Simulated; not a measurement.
# LiHgBr3 (built on the sites of a database entry of CsHgF3): cost and accuracy of phonon frequencies

Which level is worth its cost for the vibrations of LiHgBr3 (built on the sites of a database entry of CsHgF3)?

Method: DFT PBEsol, scalar-relativistic, plane waves, PAW, in the first sound run; inputs show where later runs differ.

The structure was built from a prototype and need not be the compound's stable phase.

**1. The starting structure**

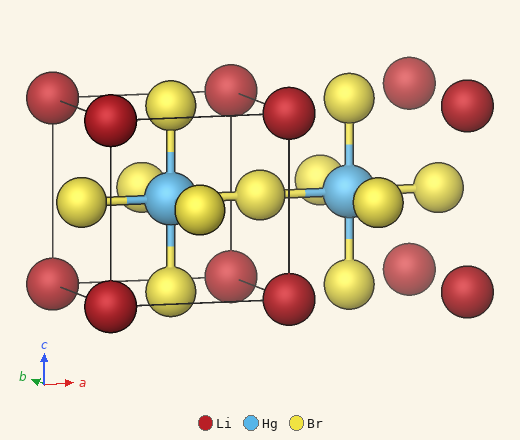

Start, viewed slightly off an axis; lithium red, mercury blue, bromine yellow. 2×1×1 cells are drawn. Some periodic images of atoms are drawn too.

**2. Rough relaxation**

A rough relaxation comes first, because large forces or stress need no tight tolerances yet.

File input.yaml:

```yaml
crystal:
  lattice:
    - [3.89881, 0.0, 0.0]
    - [0.0, 3.89881, 0.0]
    - [0.0, 0.0, 3.89881]
  atoms:
    - { symbol: Li, position: [0.0, 0.0, 0.0] }
    - { symbol: Hg, position: [0.5, 0.5, 0.5] }
    - { symbol: Br, position: [0.0, 0.5, 0.5] }
    - { symbol: Br, position: [0.5, 0.0, 0.5] }
    - { symbol: Br, position: [0.5, 0.5, 0.0] }
kpoints:
  mp_grid: { grid: [6, 6, 6] }
hamiltonian:
  xc: pbesol
scf:
  occupations: { method: gaussian, width: 0.1 }
output:
  forces: true
  stress: true
  eigenvalues: true
relax:
  adjacent_minimum: "off"
  f_tol: 0.05
  max_steps: 80
  cell: { stress_tol: 0.5 }
```

The run is started by

```console
$ dft run input.yaml --threads 8 --pin off --max-ram 14336MiB --backend cpu --events-out ev --progress --plain --runs-dir out
```

Numbers of over 12 decimals in the logs are rounded to 6 here.

Output:

```text
The last accepted step is kept in <dir> (removed where the run ends without a failure and the disk answers)
Engine: dft, aarch64-unknown-linux-gnu
Pseudopotentials: kind: paw
Pseudopotential: Li, paw, valence charge 3, recommended cutoff 420 eV (normal), Li.paw
Pseudopotential: Hg, paw, valence charge 20, recommended cutoff 420 eV (normal), Hg.paw
[...]
F+E_penalty+E_count = -22083.31395239 eV   max|allowed force component| = 2.294e-29 eV/Å   (the final SCF, on the basis selected at the relaxed cell)
  cell:  # Å, volume = 162.4775 Å³
    - [5.456712, 0, 0]
    - [0, 5.456712, 0]
    - [0, 0, 5.456712]
  atoms:
    - { symbol: Li, position: [0, 0, 0] }
    - { symbol: Hg, position: [0.5, 0.5, 0.5] }
    - { symbol: Br, position: [0, 0.5, 0.5] }
    - { symbol: Br, position: [0.5, 0, 0.5] }
    - { symbol: Br, position: [0.5, 0.5, 0] }
[key lines of the parts left out:]
SCF converged after 7 iterations
Free energy (F): -22083.313952 eV
Fermi energy:    3.078924 eV
P = ⅓ Tr σ = 0.0691 GPa (0.691 kbar)
```

It took 13 s on 8 threads of Arm Neoverse N1, shared host; peak memory 0.6 GiB; 88 s of CPU time.

Relaxation path:

```
step  energy less that of the first step (eV)  largest force component (eV/Å)  pressure (GPa)  volume (Å³)
   1                                   0.0000                          0.0000          304.99        59.26
   2                                 -13.9354                          0.0000          194.41        68.36
   3                                 -23.5387                          0.0000          120.87        78.34
   4                                 -30.0220                          0.0000           73.09        89.26
   5                                 -34.1847                          0.0000           39.18       101.45
   6                                 -36.3170                          0.0000           15.17       114.37
   7                                 -36.7977                          0.0000            0.80       124.35
   8                                 -36.7991                          0.0000            0.00       124.96
  9*                                 -38.4501                          0.0000           14.82       124.96
  10                                 -39.2574                          0.0000            7.90       136.65
  11                                 -39.7294                          0.0000            2.32       152.34
  12                                 -39.7927                          0.0000            0.51       159.95
  13                                 -39.7960                          0.0000            0.00       162.48
 14*                                 -39.8037                          0.0000            0.07       162.48
```

Relaxation steps marked * repeat the geometry before them on a plane-wave basis chosen anew for their cell, so energy and pressure can jump there.

Forces are held to the 48 operations that the run works with; a distortion that breaks them can't arise in this run.

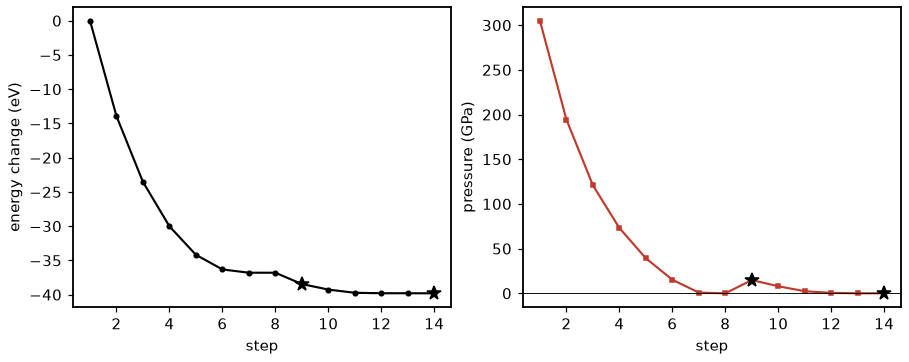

Energy and pressure along the relaxation. Stars mark steps on a basis chosen anew.

```
     cell as run  before  after    change
           a (Å)   3.899  5.457   +40.0 %
           b (Å)   3.899  5.457   +40.0 %
           c (Å)   3.899  5.457   +40.0 %
volume (Å³/atom)   11.85  32.50  +174.2 %
```

The relaxed structure:

```xyz
5
Lattice="5.4567 0.0000 0.0000 0.0000 5.4567 0.0000 0.0000 0.0000 5.4567" Properties=species:S:1:pos:R:3 pbc="T T T"
Li    0.0000    0.0000    0.0000
Hg    2.7284    2.7284    2.7284
Br    0.0000    2.7284    2.7284
Br    2.7284    0.0000    2.7284
Br    2.7284    2.7284    0.0000
```

This step gave:

```yaml
pressure: 0.06915 GPa
volume_per_atom: 32.50 Å³
gap_on_the_k_mesh: 0 eV
```

In this step the volume went from 11.85 to 32.50 Å³/atom.

**3. Bringing the structure to rest**

The cell and atoms are relaxed, since residual forces and stress would shift the frequencies.

input.yaml, the sections that differ from step 2:

```yaml
crystal:
  lattice:
    - [5.4567124284, 0.0, 0.0]
    - [0.0, 5.4567124284, 0.0]
    - [0.0, 0.0, 5.4567124284]
  atoms:
    - { symbol: Li, position: [0.0, 0.0, 0.0] }
    - { symbol: Hg, position: [0.5, 0.5, 0.5] }
    - { symbol: Br, position: [0.0, 0.5, 0.5] }
    - { symbol: Br, position: [0.5, 0.0, 0.5] }
    - { symbol: Br, position: [0.5, 0.5, 0.0] }
kpoints:
  mp_grid: { grid: [8, 8, 8] }
relax:
  adjacent_minimum: "off"
  f_tol: 0.005
  max_steps: 80
  cell: { stress_tol: 0.05 }
# hamiltonian, scf, output: as in step 2
```

Output:

```text
[...]
Crystal: 5 atoms, lattice volume = 162.477 Å³
Basis set: ecut = 420 eV, 3191 PW (Γ), exchange–correlation on 80×80×80 points (8 copies of the dense FFT grid, shifted against one another)
Bands: 27, of which v1, the nominal top of the filled ones, is band 22 counted from 1 (21 counted from 0)
Symmetry: 48 space group operations
[...]
k-points: 35 of 512
[...]
--- Relaxed structure (1 steps of the walk, 1 accepted, 1 SCFs on fresh bases) ---
[...]
cell:  # Å, volume = 162.4775 Å³
    - [5.4567124284, 0.0, 0.0]
    - [0.0, 5.4567124284, 0.0]
    - [0.0, 0.0, 5.4567124284]
  atoms:
    - { symbol: Li, position: [0.0, 0.0, 0.0] }
    - { symbol: Hg, position: [0.5, 0.5, 0.5] }
    - { symbol: Br, position: [0.0, 0.5, 0.5] }
    - { symbol: Br, position: [0.5, 0.0, 0.5] }
    - { symbol: Br, position: [0.5, 0.5, 0.0] }
[key lines of the parts left out:]
SCF converged after 5 iterations
Free energy (F): -22083.319024 eV
Fermi energy:    2.967062 eV
P = ⅓ Tr σ = 0.0424 GPa (0.424 kbar)
```

Wall time 5.2 s (8 threads); peak memory 0.63 GiB.

Little changed from the start: no atom moved by 0.005 Å and no cell edge by 0.1 %.

Numbers from this step:

```yaml
pressure: 0.04236 GPa
```

In this step the volume went from 32.50 to 32.50 Å³/atom.

**4. Tight relaxation**

Phonons need a cell at rest on their own settings, so the relaxation is repeated with tight tolerances on forces and stress on the k mesh and occupations of the first response run.

input.yaml, as its differences from that of step 3:

```diff
@@ -16,3 +16,3 @@
 scf:
-  occupations: { method: gaussian, width: 0.1 }
+  occupations: { method: methfessel_paxton, width: 0.2 }
 output:
@@ -23,4 +23,4 @@
   adjacent_minimum: "off"
-  f_tol: 0.005
-  max_steps: 80
-  cell: { stress_tol: 0.05 }
+  f_tol: 0.001
+  max_steps: 60
+  cell: { stress_tol: 0.01 }
```

Output:

```text
[...]
Crystal: 5 atoms, lattice volume = 162.477 Å³
Basis set: ecut = 420 eV, 3191 PW (Γ), exchange–correlation on 80×80×80 points (8 copies of the dense FFT grid, shifted against one another)
Bands: 27, of which v1, the nominal top of the filled ones, is band 22 counted from 1 (21 counted from 0)
Symmetry: 48 space group operations
[...]
k-points: 35 of 512
[...]
--- Relaxed structure (2 steps of the walk, 2 accepted, 1 SCFs on fresh bases) ---
[...]
cell:  # Å, volume = 162.6751 Å³
    - [5.458924, 0, 0]
    - [0, 5.458924, 0.0]
    - [0, 0.0, 5.458924]
  atoms:
    - { symbol: Li, position: [0, 0, 0] }
    - { symbol: Hg, position: [0.500000, 0.500000, 0.500000] }
    - { symbol: Br, position: [0, 0.500000, 0.500000] }
    - { symbol: Br, position: [0.500000, 0, 0.500000] }
    - { symbol: Br, position: [0.500000, 0.500000, 0.0] }
[key lines of the parts left out:]
SCF converged after 8 iterations
Free energy (F): -22083.316260 eV
Fermi energy:    2.931900 eV
P = ⅓ Tr σ = 0.0025 GPa (0.025 kbar)
```

Run time: 7.4 s. Hardware: 8 threads; peak memory 0.64 GiB.

Little changed from the start: no atom moved by 0.005 Å and no cell edge by 0.1 %.

This step gave:

- pressure: 0.002543 GPa
- volume per atom: 32.54 Å³

The forces vanish by symmetry and the pressure is 0.003 GPa, within the tolerances set. The cell now holds 32.54 Å³/atom.

**5. Phonons at this level, cutoff 420 eV, level PBEsol, PAW**

Phonons at the base level, against which the other rungs are read.

input.yaml, the sections that differ from step 4:

```yaml
crystal:
  lattice:
    - [5.4589240299, 0.0, 0.0]
    - [0.0, 5.4589240299, 0.0]
    - [0.0, 0.0, 5.4589240299]
  atoms:
    - { symbol: Li, position: [0.0, 0.0, 0.0] }
    - { symbol: Hg, position: [0.5, 0.5, 0.5] }
    - { symbol: Br, position: [0.0, 0.5, 0.5] }
    - { symbol: Br, position: [0.5, 0.0, 0.5] }
    - { symbol: Br, position: [0.5, 0.5, 0.0] }
output:
  eigenvalues: true
phonons:
  method: dfpt
# kpoints, hamiltonian, scf: as in step 4
# relax: removed
```

Output:

```text
zone centre: on kpoints.mp_grid the ground state, and the responses unless they are solved on pairs of k-points, stand on 125 of the mesh's 512 k-points, reduced under 8 symmetry operations, with k and −k counted as one. Each operation leaves every solved displacement unchanged or reverses it
[...]
Crystal: 5 atoms, lattice volume = 162.675 Å³
Basis set: ecut = 420 eV, 3191 PW (Γ), exchange–correlation on 80×80×80 points (8 copies of the dense FFT grid, shifted against one another)
Bands: 27, of which v1, the nominal top of the filled ones, is band 22 counted from 1 (21 counted from 0)
Symmetry: 48 space group operations
k-points: 125 of 512 (irreducible under 8 space group operations)
[...]
SCF iter   1: F=—  HF=-22083.316456 eV  |F-HF|=—  |Δ(HF+E_count)|=         —  Δρ=2.24e-3  dr2=1.10e-2  ethr=1.77e-3  ⟨swp⟩=6.6  Hψ=15764  notcnv=0
[...]
SCF iter  10: F=-22083.316260 eV  HF=-22083.316260 eV  |F-HF|=1.46e-11  |Δ(HF+E_count)|=  1.78e-10  S|Δr|=    0.00e0  Δρ=4.12e-8  dr2=4.47e-12  ethr=1.00e-12  ⟨swp⟩=9.2  Hψ=19232  notcnv=0
SCF 1 converged in 10 iterations: F = -22083.316260 eV  dr2 = 4.47e-12
[...]
DFPT response loops at Γ: preconditioner auto → none (partly filled bands, converged f_vac=0.197); β = 0.50; Broyden in place of MSR1
SCF converged after 10 iterations
[...]
Free energy (F): -22083.316260 eV
[...]
Internal energy: -22083.318488 eV  (E = F + TS)
E sigma→0 (E₀):  -22083.316817 eV
Entropy (-TS):   0.002229 eV (0.446 meV/atom)
Fermi energy:    2.931899 eV
[...]
--- Band table (eV; the first three rows and the last of 125) ---
  k-point 0: bands = [... 18 lower, 1.4986, 1.5721, 1.6394, 1.6394, 1.6394, 5.3267, 9.3250, 9.3250, ... 1 higher]
  k-point 1: bands = [... 18 lower, 1.4918, 1.4918, 1.6275, 1.6275, 2.3995, 5.4782, 8.8949, 9.4783, ... 1 higher]
  k-point 2: bands = [... 18 lower, 1.4623, 1.4623, 1.6094, 1.6094, 3.5288, 5.8838, 8.3003, 9.1574, ... 1 higher]
  k-point 124: bands = [... 18 lower, 2.1996, 2.1996, 3.0557, 3.0557, 6.0625, 7.6862, 7.6862, 7.6862, ... 1 higher]
--- Phonons (Γ-DFPT): 4 representative perturbations + reference, on 125 of 512 k-points (Σ response iterations 12) ---
  k mesh reduced under 8 symmetry operations, with k and −k counted as one. Each operation leaves every solved displacement unchanged or reverses it
  ASR residual: 2.276e-5 → 0.000e0 eV/Å²; symmetrization residual: 1.550e-6 eV/Å²
  ASR residual per site (eV/Å²): 1.93e-5 1.79e-6 2.28e-5 2.28e-5 2.28e-5
  Γ frequencies (cm⁻¹): -170.35 -170.35 -170.35 -31.33 -31.33 -31.33 0.00 0.00 0.00 39.65 39.65 39.65 168.86 168.86 168.86
  non-analytic LO–TO correction: not included (Born effective charges unavailable; polar crystals: no LO–TO splitting at Γ)
```

It took 60 s on 8 threads; peak memory 1.9 GiB; 7.3 min of CPU time.

Numbers from this step:

```
sum-rule residual before enforcement                    : 2.28e-5 eV/Å²
point group                                             : m-3m
highest optical mode at the zone centre (no LO-TO term) : 168.9 cm⁻¹
lowest optical zone-centre mode                         : -170.3 cm⁻¹
```

Patterns of degenerate modes are one choice out of their space. Modes at Γ, with each element's share of the kinetic energy (negative means imaginary):

```
mode  frequency (cm⁻¹)  symmetry  Li %  Hg %  Br %
   1            -170.3       T1u    94     0     5
   2            -170.3       T1u    94     0     5
   3            -170.3       T1u    94     0     5
   4             -31.3       T2u     0     0   100
   5             -31.3       T2u     0     0   100
   6             -31.3       T2u     0     0   100
   7               0.0  acoustic     2    45    54
   8               0.0  acoustic     2    45    54
   9               0.0  acoustic     2    45    54
  10              39.6       T1u     4    39    57
  11              39.6       T1u     4    39    57
  12              39.6       T1u     4    39    57
  13             168.9       T1u     0    16    84
  14             168.9       T1u     0    16    84
  15             168.9       T1u     0    16    84
```

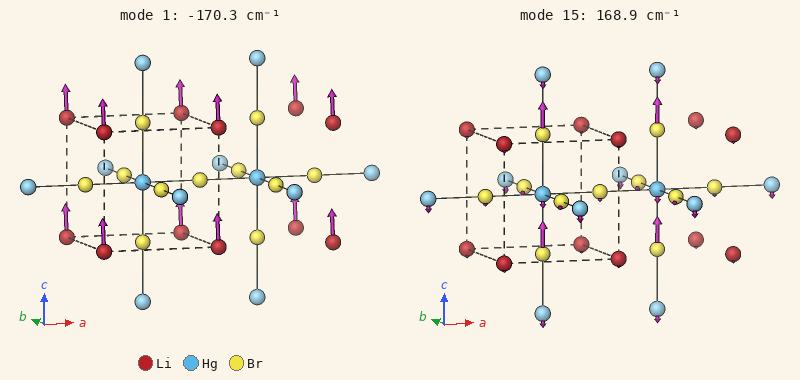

Displacement patterns of modes 1 and 15 at Γ; arrows are exaggerated. 2×1×1 cells are drawn. Some periodic images of atoms are drawn too.

Acoustic zeros apart, the lowest mode solved is imaginary, 170.3i cm⁻¹, so the energy falls along it.

**6. Relaxation at the next level, cutoff 420 eV, level LDA, PAW**

LDA is the simplest rung. It overbinds, so a smaller cell is to be expected. The cell is relaxed at this level first, starting from the base cell; the level goes from PBEsol, PAW to LDA, PAW.

This step: DFT LDA, scalar-relativistic, plane waves, PAW.

input.yaml, as its differences from that of step 5:

```diff
@@ -14,3 +14,3 @@
 hamiltonian:
-  xc: pbesol
+  xc: lda
 scf:
@@ -18,4 +18,9 @@
 output:
+  forces: true
+  stress: true
   eigenvalues: true
-phonons:
-  method: dfpt
+relax:
+  adjacent_minimum: "off"
+  f_tol: 0.001
+  max_steps: 60
+  cell: { stress_tol: 0.01 }
```

Output:

```text
[...]
Crystal: 5 atoms, lattice volume = 162.675 Å³
Basis set: ecut = 420 eV, 3191 PW (Γ)
Bands: 27, of which v1, the nominal top of the filled ones, is band 22 counted from 1 (21 counted from 0)
Symmetry: 48 space group operations
[...]
k-points: 35 of 512
[...]
--- Relaxed structure (3 steps of the walk, 3 accepted, 1 SCFs on fresh bases) ---
[...]
cell:  # Å, volume = 156.4218 Å³
    - [5.388060, 0, 0]
    - [0, 5.388060, 0.0]
    - [0, 0.0, 5.388060]
  atoms:
    - { symbol: Li, position: [0, 0, 0] }
    - { symbol: Hg, position: [0.5, 0.5, 0.5] }
    - { symbol: Br, position: [0, 0.5, 0.5] }
    - { symbol: Br, position: [0.5, 0, 0.5] }
    - { symbol: Br, position: [0.5, 0.5, 0] }
[key lines of the parts left out:]
SCF converged after 6 iterations
Free energy (F): -21808.382846 eV
Fermi energy:    3.193553 eV
P = ⅓ Tr σ = 0.0051 GPa (0.051 kbar)
```

Run time: 9.3 s. Hardware: 8 threads; peak memory 0.61 GiB; 67 s of CPU time.

Relaxation path:

```
step  energy less that of the first step (eV)  largest force component (eV/Å)  pressure (GPa)  volume (Å³)
   1                                   0.0000                          0.0000           -1.19       162.68
   2                                  -0.0250                          0.0000           -0.04       156.61
   3                                  -0.0251                          0.0000            0.00       156.42
  4*                                  -0.0242                          0.0000            0.01       156.42
```

Relaxation steps marked * repeat the geometry before them on a plane-wave basis chosen anew for their cell, so energy and pressure can jump there.

The run keeps the 48 symmetry operations that it works with, so distortions that break them were not tested.

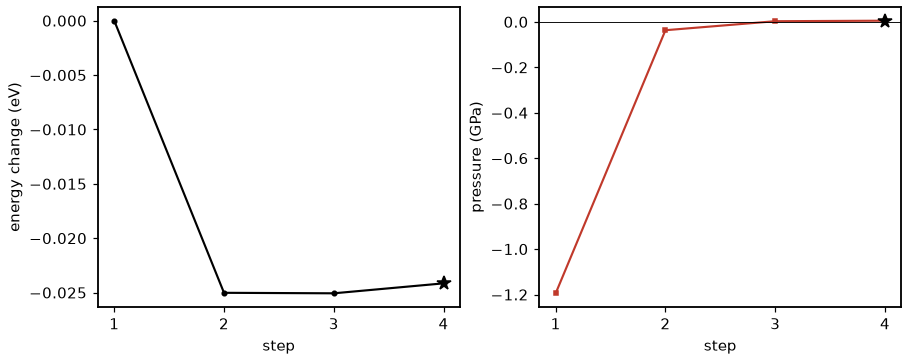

Energy and pressure along the relaxation. Stars mark steps on a basis chosen anew.

```
conventional cell, symmetrised  before  after  change
                         a (Å)   5.459  5.388  -1.3 %
                         b (Å)   5.459  5.388  -1.3 %
                         c (Å)   5.459  5.388  -1.3 %
              volume (Å³/atom)   32.54  31.28  -3.8 %
```

The relaxed structure:

```xyz
5
Lattice="5.3881 0.0000 0.0000 0.0000 5.3881 0.0000 0.0000 0.0000 5.3881" Properties=species:S:1:pos:R:3 pbc="T T T"
Li    0.0000    0.0000    0.0000
Hg    2.6940    2.6940    2.6940
Br    0.0000    2.6940    2.6940
Br    2.6940    0.0000    2.6940
Br    2.6940    2.6940    0.0000
```

Numbers from this step:

```yaml
pressure: 0.005148 GPa
volume_per_atom: 31.28 Å³
```

The volume is 31.28 Å³/atom, -3.8 % against the base level.

The cell shrank by 3.8 % in volume.

**7. Phonons at this level, cutoff 420 eV, level LDA, PAW**

Phonons at this level's own cell.

input.yaml, the sections that differ from step 6:

```yaml
crystal:
  lattice:
    - [5.3880603024, 0.0, 0.0]
    - [0.0, 5.3880603024, 0.0]
    - [0.0, 0.0, 5.3880603024]
  atoms:
    - { symbol: Li, position: [0.0, 0.0, 0.0] }
    - { symbol: Hg, position: [0.5, 0.5, 0.5] }
    - { symbol: Br, position: [0.0, 0.5, 0.5] }
    - { symbol: Br, position: [0.5, 0.0, 0.5] }
    - { symbol: Br, position: [0.5, 0.5, 0.0] }
output:
  eigenvalues: true
phonons:
  method: dfpt
# kpoints, hamiltonian, scf: as in step 6
# relax: removed
```

Output:

```text
[...]
Crystal: 5 atoms, lattice volume = 156.422 Å³
Basis set: ecut = 420 eV, 3071 PW (Γ), exchange–correlation on 80×80×80 points (8 copies of the dense FFT grid, shifted against one another)
Bands: 27, of which v1, the nominal top of the filled ones, is band 22 counted from 1 (21 counted from 0)
Symmetry: 48 space group operations
k-points: 125 of 512 (irreducible under 8 space group operations)
[...]
k-point 1: bands = [... 18 lower, 1.6248, 1.6248, 1.7671, 1.7671, 2.5683, 5.5178, 8.9599, 9.5363, ... 1 higher]
  k-point 2: bands = [... 18 lower, 1.5958, 1.5958, 1.7489, 1.7489, 3.7410, 5.9501, 8.3811, 9.2678, ... 1 higher]
  k-point 124: bands = [... 18 lower, 2.3902, 2.3902, 3.3518, 3.3518, 6.1081, 7.8292, 7.8292, 7.8292, ... 1 higher]
[...]
ASR residual: 2.309e-5 → 0.000e0 eV/Å²; symmetrization residual: 1.041e-6 eV/Å²
  ASR residual per site (eV/Å²): 1.16e-7 2.31e-5 1.79e-5 1.79e-5 1.79e-5
[...]
[key lines of the parts left out:]
SCF converged after 10 iterations
Free energy (F): -21808.382845 eV
Fermi energy:    3.193552 eV
```

Run time: 57 s. Hardware: 8 threads; peak memory 1.8 GiB.

Patterns of degenerate modes are one choice out of their space. The modes at Γ (shares of kinetic energy by element, %) (negative means imaginary):

```
mode  frequency (cm⁻¹)  symmetry  Li %  Hg %  Br %
   1            -173.2       T1u    94     0     5
   2            -173.2       T1u    94     0     5
   3            -173.2       T1u    94     0     5
   4             -32.5       T2u     0     0   100
   5             -32.5       T2u     0     0   100
   6             -32.5       T2u     0     0   100
   7               0.0  acoustic     2    45    54
   8               0.0  acoustic     2    45    54
   9               0.0  acoustic     2    45    54
  10              41.1       T1u     4    38    58
  11              41.1       T1u     4    38    58
  12              41.1       T1u     4    38    58
  13             182.2       T1u     0    17    83
  14             182.2       T1u     0    17    83
  15             182.2       T1u     0    17    83
```

The highest optical mode at the zone centre (no LO-TO term) is 182.2 cm⁻¹, +13.3 cm⁻¹ against the base run, at a volume -3.8 % from the base. Acoustic zeros apart, the lowest mode solved is imaginary, 173.2i cm⁻¹, so the energy falls along it.

(Part 1 of 3 ends here.)

[Logs are printed without paths, hosts, clocks, repeated set-up lines and the standing remarks that a program may print on its own settings, such as how far it seeks lower states.]

[Hosts, paths, dates, database ids (printed as entryN), source tags and the programs' standing remarks are cut or masked in the printed files.]
